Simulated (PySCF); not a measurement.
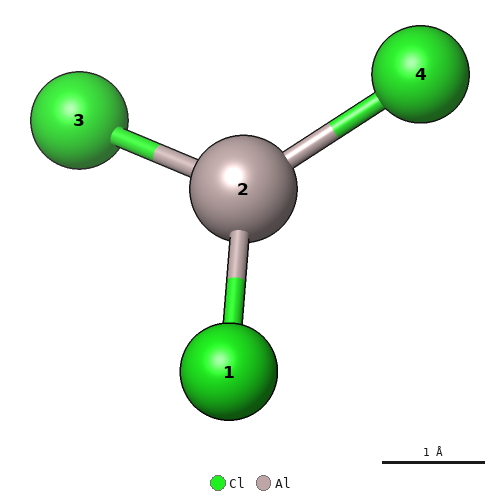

The atoms are numbered. The geometry was computed by an optimisation with PBE0-D3(BJ)/def2-SVP. No frequency run is at hand to confirm it as a minimum.

Which atoms are bonded, and how long are the bonds?

```tsv
bond	length (Å)
Cl1–Al2	2.076
Al2–Cl3	2.077
Al2–Cl4	2.077
```

The PBE0-D3(BJ)/def2-SVP geometry optimisation behind this (4 atoms in its input) took 15 s (wall time) on one thread of Arm Neoverse V2, with a peak memory of 0.32 GiB. The host was shared with other jobs, which can slow a run.
